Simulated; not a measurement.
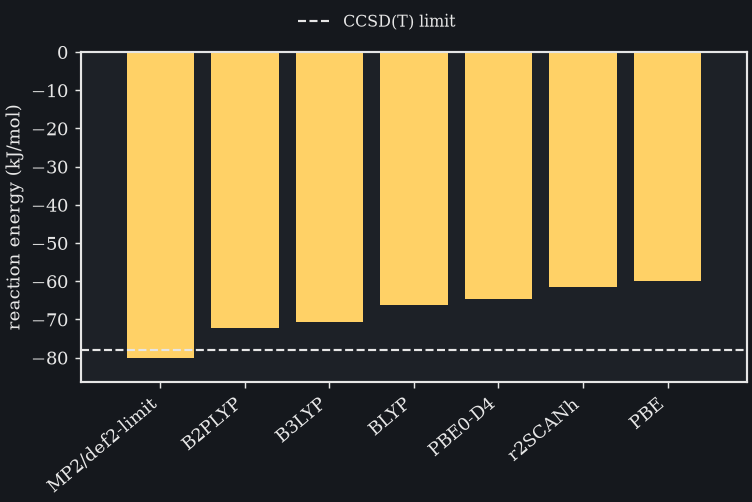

Electronic reaction energy of C₅H₅NO (Oc1ccncc1) + H₂ ([H][H]) → C₅H₅N (c1ccncc1) + H₂O (O) (SMILES in brackets) at several levels (functionals in def2-TZVPP unless a basis is named), isolated molecules at PBE0-D4 triple-zeta geometries, minima by their frequencies, no zero-point or thermal terms. The line is frozen-core CCSD(T) at the basis limit (MP2 extrapolated from triple and quadruple zeta, plus CCSD(T) less MP2 in a smaller set). B2PLYP holds a correlation term that converges slowly with the basis, so part of the distance to the limit is basis error. No dispersion term is added to B2PLYP, B3LYP, BLYP, r2SCANh and PBE. The limit lies 4.1 kJ/mol from CCSD(T)/def2-TZVPP, so the line itself is uncertain by a part of that.

Q: What do zero-point energy and temperature add?

A: Zero-point change 17.9 kJ/mol; at 298.15 K and 1 bar the CCSD(T) limit plus thermal terms gives an enthalpy of reaction of −61.4 and a free energy of −70.4 kJ/mol (harmonic PBE0-D4 modes, ideal gas).

Q: What range do the values span, the line included?

A: From −80.1 kJ/mol (MP2/def2-limit) to −60.0 kJ/mol (PBE).
